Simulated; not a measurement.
# Ca2C: one candidate structure, part 2 of 3

Aim: relax Ca2C from this start, anti-anatase type (I4_1/amd, No. 141), and see where it ends.

DFT PBE, scalar-relativistic, plane waves, PAW.

## 3. Rough relaxation on the coarse mesh

The input, input.yaml:

```yaml
crystal:
  lattice:
    - [-2.3693170881, 2.3693170881, 5.9555304561]
    - [2.3693170881, -2.3693170881, 5.9555304561]
    - [2.3693170881, 2.3693170881, -5.9555304561]
  atoms:
    - { symbol: Ca, position: [0.2066, 0.2066, 0.0] }
    - { symbol: Ca, position: [0.9566, 0.4566, 0.5] }
    - { symbol: Ca, position: [0.5434, 0.0434, 0.5] }
    - { symbol: Ca, position: [0.7934, 0.7934, 0.0] }
    - { symbol: C, position: [0.0, 0.0, 0.0] }
    - { symbol: C, position: [0.75, 0.25, 0.5] }
basis:
  ecutwfc: 420
kpoints:
  mp_grid: { grid: [6, 6, 6] }
hamiltonian:
  xc: pbe
scf:
  occupations: { method: gaussian, width: 0.1 }
  lower_state_search: "off"
output:
  forces: true
  stress: true
  eigenvalues: true
relax:
  adjacent_minimum: "off"
  f_tol: 0.04
  max_steps: 70
  cell: { stress_tol: 0.4 }
```

Command:

```console
> dft run input.yaml --threads 1 --pin off --max-ram 2560MiB --backend cpu --events-out ev --progress --plain --runs-dir out
```

Output:

```text
Warning: RAYON_NUM_THREADS=1 ignored (pool sized by the plan → 1); use --threads N
basis.fft_grid_basis auto: the FFT boxes are laid along the combinations [[1, 0, 1], [0, 1, 1], [0, 0, 1]] of the cell's own vectors, 4.739, 4.739 and 6.833 Å long. The dense box has 32×32×48 points. Along the cell's own vectors, as sized, it would have 48×48×48, 2.25 times as many. Of the 16 symmetry operations that the crystal satisfies within crystal.symmetry.tolerance (time reversal apart; of a slab, those that keep its plane) the dense box along the cell's own vectors carries 16, and the one as laid loses 12 of those. basis.fft_grid_basis: typed keeps the cell's own vectors: state it where this run's energies or levels are differenced outside the engine with another run's, or held beside a run that keeps those vectors.
Engine: dft, x86_64-unknown-linux-gnu
Pseudopotentials: kind: paw
Pseudopotential: Ca, paw, valence charge 10, recommended cutoff 420 eV (normal), Ca.paw
Pseudopotential: C, paw, valence charge 4, recommended cutoff 420 eV (normal), C.paw
Functional definition: PBE
  parameter kappa = 0.804
  parameter beta = 0.06672455060314922
  exchange = pbe_x(kappa = kappa, mu = beta*pi^2/3)
  correlation = pbe_c(beta = beta)
Crystal: 6 atoms, lattice volume = 133.729 Å³
Basis set: ecut = 420 eV, 2603 PW (Γ), FFT grids on a1+a3, a2+a3, a3, exchange–correlation on 64×64×96 points (8 copies of the dense FFT grid, shifted against one another)
Bands: 30, of which v1, the nominal top of the filled ones, is band 24 counted from 1 (23 counted from 0)
Symmetry: 16 space group operations
Space group: I41/amd (ITA 141), of the structure as read, at distance tolerance 5.1e-5 Å
k-points: 30 of 216
Non-local potential: Ca, projectors of the file, l = 0: 3, l = 1: 2, l = 2: 2
Non-local potential: C, projectors of the file, l = 0: 2, l = 1: 2, l = 2: 1
PAW form: soft (Blöchl's): semilocal exchange-correlation on the pseudo side does not see the compensation charge
PAW one-centre angular grid: Ca, 110 points (default); XC on 64 Gauss nodes
PAW one-centre angular grid: C, 110 points (default); XC on 64 Gauss nodes
Initial density: superposition of atomic densities (neutral atoms: chi_scale 0, normalization atom), corrected by the library's trained network
Initial wavefunctions: pseudopotential atomic-orbital guess
Functional: x = pbe(κ = 0.804, μ = 0.2195149727645171), c = pbe(β = 0.06672455060314922)
SCF iter   1: F=—  HF=-7766.772758 eV  |F-HF|=—  |Δ(HF+E_count)|=         —  Δρ=3.68e-3  dr2=1.71e-2  ethr=1.77e-3  ⟨swp⟩=8.9  Hψ=4505  notcnv=0
preconditioner: auto → Kerker (q_TF=auto, 2.300 Å⁻¹)  [metal: Δε(μ)=0.021 eV  Ē_g=4.739 eV  σ=0.100 eV  W_gap=0.12  n_scr=32 (ndim 8)  ℏωp=12.8 eV  f_vac=0.000  D(μ)=2.62/eV (n_scr^D=14)]
SCF iter   2: F=—  HF=-7766.773614 eV  |F-HF|=—  |Δ(HF+E_count)|=   8.55e-4  Δρ=2.32e-3  dr2=8.98e-3  ethr=3.55e-5  ⟨swp⟩=1.8  Hψ=1196  notcnv=0
SCF iter   3: F=—  HF=-7766.775416 eV  |F-HF|=—  |Δ(HF+E_count)|=   1.80e-3  Δρ=5.66e-4  dr2=7.80e-4  ethr=1.87e-5  ⟨swp⟩=1.5  Hψ=890  notcnv=0
SCF iter   4: F=—  HF=-7766.775633 eV  |F-HF|=—  |Δ(HF+E_count)|=   2.17e-4  Δρ=1.99e-4  dr2=8.81e-5  ethr=1.62e-6  ⟨swp⟩=2.0  Hψ=1011  notcnv=0
SCF iter   5: F=—  HF=-7766.775618 eV  |F-HF|=—  |Δ(HF+E_count)|=   1.46e-5  Δρ=5.68e-5  dr2=6.73e-6  ethr=1.83e-7  ⟨swp⟩=2.0  Hψ=1097  notcnv=0
SCF iter   6: F=—  HF=-7766.775619 eV  |F-HF|=—  |Δ(HF+E_count)|=   1.06e-6  Δρ=1.62e-5  dr2=4.32e-7  ethr=1.40e-8  ⟨swp⟩=2.7  Hψ=1395  notcnv=0
SCF iter   7: F=-7766.775619 eV  HF=-7766.775619 eV  |F-HF|=3.59e-9  |Δ(HF+E_count)|=   1.35e-7  Δρ=4.63e-6  dr2=3.15e-8  ethr=2.08e-10  ⟨swp⟩=8.1  Hψ=3995  notcnv=0
SCF 1 converged in 7 iterations: F = -7766.775619 eV  dr2 = 3.15e-8
relax step   1: F+E_penalty+E_count = -7766.77561917 eV  Δ(F+E_penalty+E_count) = +0.000e0 eV  max|allowed force component| = 2.714e-1 eV/Å  Δτ_max = 0.0000 Å  P = +9.044 GPa  Ω = 133.729 Å³  (7 SCF iters, dr2 threshold 1.00e-7 eV, accepted)
Crystal: 6 atoms, lattice volume = 152.853 Å³
Basis set: ecut = 420 eV, 3001 PW (Γ), FFT grids on a1+a3, a2+a3, a3, exchange–correlation on 64×64×96 points (8 copies of the dense FFT grid, shifted against one another)
Initial density: handed on by an earlier stage of this run
Initial wavefunctions: those handed on with the density
SCF iter   1: F=—  HF=-7767.587554 eV  |F-HF|=—  |Δ(HF+E_count)|=         —  Δρ=2.11e-2  dr2=1.85e0  ethr=3.10e-3  ⟨swp⟩=7.7  Hψ=3790  notcnv=0
preconditioner: auto → Kerker (q_TF=auto, 2.249 Å⁻¹)  [metal: Δε(μ)=0.030 eV  Ē_g=4.321 eV  σ=0.100 eV  W_gap=0.16  n_scr=32 (ndim 8)  ℏωp=12.0 eV  f_vac=0.000  D(μ)=3.73/eV (n_scr^D=32)]
SCF iter   2: F=—  HF=-7767.358663 eV  |F-HF|=—  |Δ(HF+E_count)|=   2.29e-1  Δρ=7.33e-3  dr2=2.91e-1  ethr=3.10e-3  ⟨swp⟩=1.7  Hψ=1186  notcnv=0
SCF iter   3: F=—  HF=-7767.319917 eV  |F-HF|=—  |Δ(HF+E_count)|=   3.87e-2  Δρ=2.07e-3  dr2=2.08e-2  ethr=6.06e-4  ⟨swp⟩=2.0  Hψ=1087  notcnv=0  defer=24
SCF iter   4: F=—  HF=-7767.316618 eV  |F-HF|=—  |Δ(HF+E_count)|=   3.30e-3  Δρ=6.16e-4  dr2=1.27e-3  ethr=4.33e-5  ⟨swp⟩=2.1  Hψ=1155  notcnv=0  defer=24
SCF iter   5: F=—  HF=-7767.316779 eV  |F-HF|=—  |Δ(HF+E_count)|=   1.61e-4  Δρ=1.94e-4  dr2=9.20e-5  ethr=2.65e-6  ⟨swp⟩=2.0  Hψ=1038  notcnv=0  defer=24
SCF iter   6: F=—  HF=-7767.316831 eV  |F-HF|=—  |Δ(HF+E_count)|=   5.23e-5  Δρ=4.22e-5  dr2=3.92e-6  ethr=1.92e-7  ⟨swp⟩=2.0  Hψ=1145  notcnv=0  defer=38
SCF iter   7: F=-7767.316835 eV  HF=-7767.316834 eV  |F-HF|=1.72e-7  |Δ(HF+E_count)|=   3.08e-6  Δρ=1.23e-5  dr2=3.31e-7  ethr=1.25e-9  ⟨swp⟩=9.4  Hψ=4378  notcnv=0
SCF 2 converged in 7 iterations: F = -7767.316835 eV  dr2 = 3.31e-7
relax step   2: F+E_penalty+E_count = -7767.31683462 eV  Δ(F+E_penalty+E_count) = -5.412e-1 eV  max|allowed force component| = 4.531e-2 eV/Å  Δτ_max = 0.0180 Å  P = +0.752 GPa  Ω = 152.853 Å³  energy of the carried Pulay correction = -8.729e-3 eV  (7 SCF iters, dr2 threshold 6.00e-7 eV, accepted)
Crystal: 6 atoms, lattice volume = 154.837 Å³
Basis set: ecut = 420 eV, 3057 PW (Γ), FFT grids on a1+a3, a2+a3, a3, exchange–correlation on 64×64×96 points (8 copies of the dense FFT grid, shifted against one another)
iter 1 solved again at ethr=4.01e-5 eV; its pass at ethr=3.10e-3 eV (dr2=1.92e-2 eV) is discarded
SCF iter   1: F=—  HF=-7767.331343 eV  |F-HF|=—  |Δ(HF+E_count)|=         —  Δρ=2.20e-3  dr2=1.91e-2  ethr=4.01e-5  ⟨swp⟩=1.2  Hψ=4885  notcnv=0
preconditioner: auto → Kerker (q_TF=auto, 2.244 Å⁻¹)  [metal: Δε(μ)=0.028 eV  Ē_g=4.524 eV  σ=0.100 eV  W_gap=0.15  n_scr=32 (ndim 8)  ℏωp=11.9 eV  f_vac=0.000  D(μ)=2.47/eV (n_scr^D=10)]
SCF iter   2: F=—  HF=-7767.328969 eV  |F-HF|=—  |Δ(HF+E_count)|=   2.37e-3  Δρ=7.57e-4  dr2=2.74e-3  ethr=3.98e-5  ⟨swp⟩=1.9  Hψ=981  notcnv=0
SCF iter   3: F=—  HF=-7767.328545 eV  |F-HF|=—  |Δ(HF+E_count)|=   4.24e-4  Δρ=2.55e-4  dr2=3.25e-4  ethr=5.71e-6  ⟨swp⟩=1.7  Hψ=962  notcnv=0
SCF iter   4: F=—  HF=-7767.328524 eV  |F-HF|=—  |Δ(HF+E_count)|=   2.16e-5  Δρ=9.52e-5  dr2=2.46e-5  ethr=6.77e-7  ⟨swp⟩=1.9  Hψ=1022  notcnv=0
SCF iter   5: F=—  HF=-7767.328522 eV  |F-HF|=—  |Δ(HF+E_count)|=   1.44e-6  Δρ=2.66e-5  dr2=1.73e-6  ethr=5.12e-8  ⟨swp⟩=2.0  Hψ=1145  notcnv=0
SCF iter   6: F=-7767.328523 eV  HF=-7767.328523 eV  |F-HF|=3.00e-8  |Δ(HF+E_count)|=   5.92e-7  Δρ=8.78e-6  dr2=1.33e-7  ethr=1.25e-9  ⟨swp⟩=6.0  Hψ=3878  notcnv=0
SCF 3 converged in 6 iterations: F = -7767.328523 eV  dr2 = 1.33e-7
relax step   3: F+E_penalty+E_count = -7767.32852265 eV  Δ(F+E_penalty+E_count) = -1.169e-2 eV  max|allowed force component| = 4.395e-2 eV/Å  Δτ_max = 0.0067 Å  P = +0.113 GPa  Ω = 154.837 Å³  energy of the carried Pulay correction = -9.568e-3 eV  (6 SCF iters, dr2 threshold 6.00e-7 eV, accepted)
Crystal: 6 atoms, lattice volume = 155.066 Å³
iter 1 solved again at ethr=3.67e-6 eV; its pass at ethr=3.10e-3 eV (dr2=1.76e-3 eV) is discarded
SCF iter   1: F=—  HF=-7767.332903 eV  |F-HF|=—  |Δ(HF+E_count)|=         —  Δρ=1.09e-3  dr2=1.67e-3  ethr=3.67e-6  ⟨swp⟩=2.7  Hψ=5554  notcnv=0
preconditioner: auto → Kerker (q_TF=auto, 2.244 Å⁻¹)  [metal: Δε(μ)=0.047 eV  Ē_g=4.536 eV  σ=0.100 eV  W_gap=0.26  n_scr=32 (ndim 8)  ℏωp=11.9 eV  f_vac=0.000  D(μ)=2.33/eV (n_scr^D=10)]
SCF iter   2: F=—  HF=-7767.332665 eV  |F-HF|=—  |Δ(HF+E_count)|=   2.38e-4  Δρ=5.80e-4  dr2=4.94e-4  ethr=3.48e-6  ⟨swp⟩=1.1  Hψ=968  notcnv=0
SCF iter   3: F=—  HF=-7767.332643 eV  |F-HF|=—  |Δ(HF+E_count)|=   2.23e-5  Δρ=1.14e-4  dr2=2.17e-5  ethr=1.03e-6  ⟨swp⟩=2.4  Hψ=1108  notcnv=0
SCF iter   4: F=—  HF=-7767.332650 eV  |F-HF|=—  |Δ(HF+E_count)|=   7.45e-6  Δρ=3.12e-5  dr2=1.46e-6  ethr=4.53e-8  ⟨swp⟩=2.8  Hψ=1499  notcnv=0
iter 5 did not close the SCF: its close was put off for the readings that it lacked (scf_convergence_deferred on its scf_iter line)
SCF iter   5: F=-7767.332651 eV  HF=-7767.332651 eV  |F-HF|=3.82e-8  |Δ(HF+E_count)|=   8.78e-7  Δρ=6.87e-6  dr2=1.38e-7  ethr=3.04e-9  ⟨swp⟩=2.3  Hψ=1209  notcnv=0
SCF iter   6: F=-7767.332651 eV  HF=-7767.332651 eV  |F-HF|=8.60e-10  |Δ(HF+E_count)|=   5.56e-8  Δρ=2.32e-6  dr2=1.72e-8  ethr=2.87e-10  ⟨swp⟩=2.3  Hψ=2824  notcnv=0
SCF 4 converged in 6 iterations: F = -7767.332651 eV  dr2 = 1.72e-8
relax step   4: F+E_penalty+E_count = -7767.33265099 eV  Δ(F+E_penalty+E_count) = -4.128e-3 eV  max|allowed force component| = 2.427e-2 eV/Å  Δτ_max = 0.0024 Å  P = +0.071 GPa  Ω = 155.066 Å³  energy of the carried Pulay correction = -9.665e-3 eV  (6 SCF iters, dr2 threshold 5.24e-7 eV, accepted)
Basis set: ecut = 420 eV, 3057 PW (Γ), FFT grids on a1+a3, a2+a3, a3, exchange–correlation on 72×72×96 points (8 copies of the dense FFT grid, shifted against one another)
Initial wavefunctions: pseudopotential atomic-orbital guess (no wavefunctions were taken with the density)
iter 1 solved again at ethr=9.24e-7 eV; its pass at ethr=3.10e-3 eV (dr2=4.43e-4 eV) is discarded
SCF iter   1: F=—  HF=-7767.351870 eV  |F-HF|=—  |Δ(HF+E_count)|=         —  Δρ=4.55e-4  dr2=1.01e-4  ethr=9.24e-7  ⟨swp⟩=3.0  Hψ=6825  notcnv=0
preconditioner: auto → Kerker (q_TF=auto, 2.244 Å⁻¹)  [metal: Δε(μ)=0.049 eV  Ē_g=4.540 eV  σ=0.100 eV  W_gap=0.27  n_scr=32 (ndim 8)  ℏωp=11.9 eV  f_vac=0.000  D(μ)=2.30/eV (n_scr^D=10)]
SCF iter   2: F=—  HF=-7767.352003 eV  |F-HF|=—  |Δ(HF+E_count)|=   1.32e-4  Δρ=2.28e-4  dr2=1.25e-5  ethr=2.11e-7  ⟨swp⟩=2.0  Hψ=1144  notcnv=0
SCF iter   3: F=—  HF=-7767.352033 eV  |F-HF|=—  |Δ(HF+E_count)|=   3.00e-5  Δρ=5.00e-5  dr2=6.96e-7  ethr=2.60e-8  ⟨swp⟩=2.0  Hψ=1144  notcnv=0
SCF iter   4: F=—  HF=-7767.352036 eV  |F-HF|=—  |Δ(HF+E_count)|=   3.53e-6  Δρ=2.10e-6  dr2=3.14e-9  ethr=1.45e-9  ⟨swp⟩=2.0  Hψ=1146  notcnv=0
iter 5 did not close the SCF: its close was put off for the readings that it lacked (scf_convergence_deferred on its scf_iter line)
SCF iter   5: F=-7767.352036 eV  HF=-7767.352036 eV  |F-HF|=2.08e-10  |Δ(HF+E_count)|=  9.49e-10  Δρ=4.99e-7  dr2=2.58e-10  ethr=6.55e-12  ⟨swp⟩=2.0  Hψ=1620  notcnv=0
SCF iter   6: F=-7767.352036 eV  HF=-7767.352036 eV  |F-HF|=5.46e-12  |Δ(HF+E_count)|=  2.26e-10  Δρ=1.16e-7  dr2=3.19e-11  ethr=1.00e-12  ⟨swp⟩=2.4  Hψ=2459  notcnv=0
SCF 5 converged in 6 iterations: F = -7767.352036 eV  dr2 = 3.19e-11
relax step   5: F+E_penalty+E_count = -7767.35203619 eV  Δ(F+E_penalty+E_count) = -1.939e-2 eV  max|allowed force component| = 2.431e-2 eV/Å  Δτ_max = 0.0000 Å  P = +0.220 GPa  Ω = 155.066 Å³  stress off target by 2.46e-1 GPa  SCF on the basis re-selected at this cell (its energy is not comparable with the rows above)  (6 SCF iters)
basis re-selected at this cell: Δ(F+E_penalty+E_count) = -1.939e-2 eV, ΔP = +0.149 GPa vs the last step (what re-selecting the basis moved, of the pressure what is left beyond the Pulay correction that the steps carried, after the strain that the cell walked since its last selection, with what the two solves' SCF thresholds leave and, on support functions, any second-order correction that the steps lacked; it is no measure of the basis error at this ecutwfc). The dense FFT grid was sized anew with the basis: this SCF ran on 36×36×48 points, the steps before it on 32×32×48, so part of this shift can come from that change (see relax.cell in the input reference). This SCF's stress stands 2.46e-1 GPa from its target on what of the cell is left free (relax.cell.stress_tol is 4.00e-1 GPa) and its largest allowed force component is 2.43e-2 eV/Å (relax.f_tol is 4.00e-2 eV/Å): within both
SCF converged after 6 iterations
Free energy (F): -7767.352036 eV
Harris-Foulkes:  -7767.352036 eV  (|F-HF|=5.46e-12)
Internal energy: -7767.340498 eV  (E = F + TS)
E sigma→0 (E₀):  -7767.346267 eV
Entropy (-TS):   -0.011538 eV (-1.923 meV/atom)
Fermi energy:    5.659161 eV
--- Per-component energies (eV) ---
  E_band       = -602.215936
  E_kinetic    = 1280.223074
  E_local      = -3577.451557  (includes V_loc(G=0)·N_el)
  E_nonlocal   = 308.968460
  E_hartree    = 1227.961718
  E_xc         = -642.756479
  E_vxc        = -800.756225  (∫ρ·V_xc dr)
  E_paw        = -3630.029710  (= ΣΔE_a)
  E_vpaw       = -269.123145  (= ΣTr[D̂ρ^β])
  E_aug_tail   = -0.000013  (compensation charges beyond the density's cutoff)
  E_ewald      = -2734.255991
  E_smearing   = -0.011538  (= −TS)
  E_closure    = -0.000000  (closes the sum)
  Σ components = -7767.352036   (vs F -7767.352036, Δ=0.00e0)
--- Forces (eV/Å), atoms counted from 1 ---
  atom   1  Ca    -0.00000000    -0.00000000     0.02430906
  atom   2  Ca    -0.00000000     0.00000000     0.02430906
  atom   3  Ca     0.00000000    -0.00000000    -0.02430906
  atom   4  Ca     0.00000000     0.00000000    -0.02430906
  atom   5  C      0.00000000    -0.00000000     0.00000000
  atom   6  C     -0.00000000    -0.00000000     0.00000000
  max |Σ_I F_I| component: 4.64e-17 eV/Å
--- Stress (GPa, compression-positive) ---
        0.206798       0.000000       0.000000
        0.000000       0.206798       0.000000
       -0.000000      -0.000000       0.245878
  P = ⅓ Tr σ = 0.2198 GPa (2.198 kbar)
--- Band table (eV; the first three rows and the last of 30) ---
  k-point 0: bands = ["-34.5572", "-34.5270", "-34.5011", "-34.4890", "-15.7787", "-15.7787", "-15.7336", "-15.7336", "-15.6594", "-15.5667", "-15.5607", "-15.5607", "-15.5215", "-15.4261", "-15.3231", "-15.3231", "-2.7731", "-2.2388", "4.2988", "4.6398", "5.1732", "5.3380", "5.3380", "5.6191", "5.6191", "6.6362", "7.3558", "7.6584", "8.6312", "8.6312"]
  k-point 1: bands = ["-34.5508", "-34.5270", "-34.5022", "-34.4942", "-15.7941", "-15.7625", "-15.7500", "-15.7130", "-15.6472", "-15.6472", "-15.5786", "-15.5456", "-15.4529", "-15.4276", "-15.3523", "-15.3110", "-2.5981", "-2.1397", "4.1317", "4.4294", "4.9906", "5.2453", "5.2597", "5.3063", "5.6889", "6.7837", "7.3961", "7.7592", "8.9040", "9.0085"]
  k-point 2: bands = ["-34.5352", "-34.5252", "-34.5070", "-34.5063", "-15.8184", "-15.7880", "-15.7193", "-15.7180", "-15.6827", "-15.6399", "-15.6216", "-15.5440", "-15.4060", "-15.3919", "-15.3844", "-15.2966", "-2.2071", "-1.9481", "3.9702", "3.9709", "4.2839", "4.6765", "5.2253", "5.3304", "6.2823", "6.5244", "7.2744", "8.1388", "8.5142", "9.2233"]
  k-point 29: bands = ["-34.5441", "-34.5441", "-34.4931", "-34.4931", "-15.7957", "-15.7957", "-15.7213", "-15.7213", "-15.6072", "-15.6072", "-15.5500", "-15.5500", "-15.4806", "-15.4806", "-15.3289", "-15.3289", "-2.4896", "-2.4896", "4.0201", "4.0201", "5.4103", "5.4103", "5.7190", "5.7190", "6.0471", "6.0471", "7.7232", "7.7232", "8.2886", "8.2886"]
--- Relaxed structure (4 steps of the walk, 4 accepted, 1 SCFs on fresh bases) ---
  F+E_penalty+E_count = -7767.35203619 eV   max|allowed force component| = 2.431e-2 eV/Å   (the final SCF, on the basis selected at the relaxed cell)
  cell:  # Å, volume = 155.0661 Å³
    - [-2.519348442301988, 2.519348442301988, 6.107736441923093]
    - [2.519348442301988, -2.519348442301988, 6.107736441923093]
    - [2.519348442301988, 2.519348442301988, -6.107736441923093]
  atoms:
    - { symbol: Ca, position: [0.20887990554319172, 0.20887990554319172, 3.3967081498009354e-33] }
    - { symbol: Ca, position: [0.9588799055431918, 0.4588799055431917, 0.5000000000000001] }
    - { symbol: Ca, position: [0.5411200944568083, 0.04112009445680824, 0.5000000000000001] }
    - { symbol: Ca, position: [0.7911200944568083, 0.7911200944568083, 2.1686483760607293e-33] }
    - { symbol: C, position: [-9.70931410596118e-20, -9.709314105961698e-20, -5.032129351472023e-33] }
    - { symbol: C, position: [0.7500000000000001, 0.24999999999999997, 0.5000000000000001] }
```

It took 17 s on 1 thread of Intel Xeon 6975P-C (Granite Rapids), shared host; peak memory 0.46 GiB.

The steps of the relaxation:

| step | E - E(step 1) (eV/cell) | largest force component (eV/Å) | pressure (GPa) | volume (Å³) |
| --- | --- | --- | --- | --- |
| 1 | 0.0000 | 0.2714 | 9.04 | 133.73 |
| 2 | -0.5412 | 0.0453 | 0.75 | 152.85 |
| 3 | -0.5529 | 0.0439 | 0.11 | 154.84 |
| 4 | -0.5570 | 0.0243 | 0.07 | 155.07 |
| 5 | -0.5764 | 0.0243 | 0.22 | 155.07 |

Step 1 is the start. Step 5 repeats the geometry before it on a plane-wave basis chosen anew for that cell, so its energy need not be comparable with the rows above.

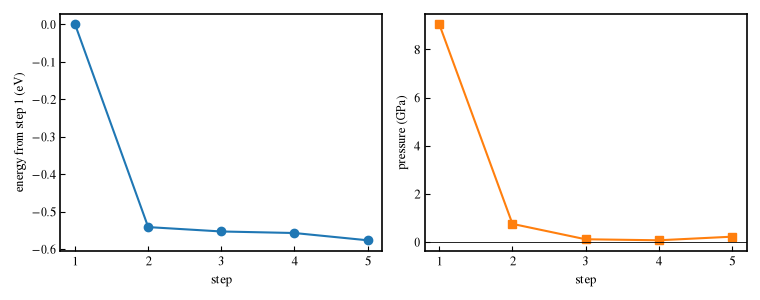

Energy and pressure along the relaxation.

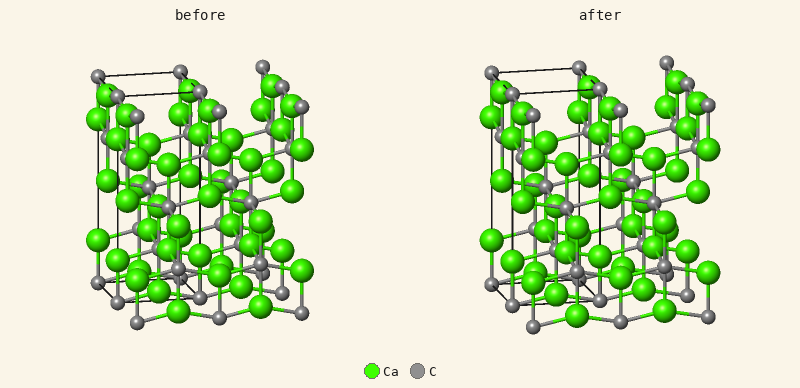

Before and after, at one scale.

Lengths and angles in the start's conventional setting:

|  | before | after | change |
| --- | --- | --- | --- |
| a (Å) | 4.739 | 5.039 | +6.3 % |
| b (Å) | 4.739 | 5.039 | +6.3 % |
| c (Å) | 11.911 | 12.215 | +2.6 % |
| volume (Å³/atom) | 22.29 | 25.84 | +16.0 % |
| shortest distance (Å) | 2.425 | 2.552 | +5.2 % |
| space group (0.01 Å) | I4_1/amd | I4_1/amd | same |

Forces and stress were held to the start's 16 operations: a distortion of lower symmetry was not tested.

(Continued in part 3 of 3.)
